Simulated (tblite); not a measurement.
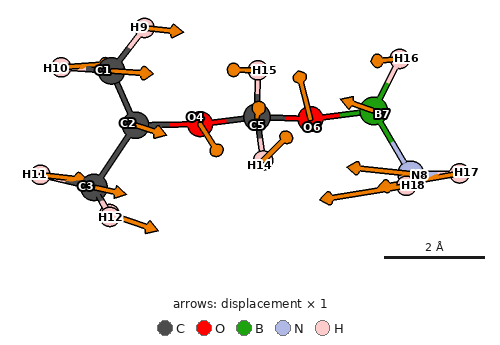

A relaxation of C4H10BNO2. The starting structure is drawn; orange arrows show the displacements, at their true length. The two geometries are superimposed by the best rigid fit.

The picture is a ball-and-stick view, seen face on.

These are results of GFN2-xTB geometry optimisation, gas phase (tblite), not measurements. 

**What did the optimiser do to the structure, and how much energy did it gain?**

After 186 geometry steps the energy has fallen by 2.448 eV. The largest move after the best rigid fit is that of an H atom, 2.19 Å. Largest moves by element: H 2.19 Å, O 1.74 Å, N 1.53 Å, C 1.40 Å, B 0.76 Å. Near-neighbour distances that change, for instance: B–N 1.532 → 1.393 Å, B–O 1.465 → 1.366 Å, C–H 1.119 → 1.089 Å, C–O 1.414 → 1.388 Å. Among the angles between lasting bonds that change: C–O–B 110.8° → 123.5°, C–C–O 121.5° → 110.1°, B–N–H 112.5° → 123.6°. Among other motions, groups turn about C–O by about 130°, C–O by about 110°, B–O by about 85°. The run took 3.4 s on 1 thread of Intel(R) Xeon(R) Processor @ 2.50GHz, on a shared host.
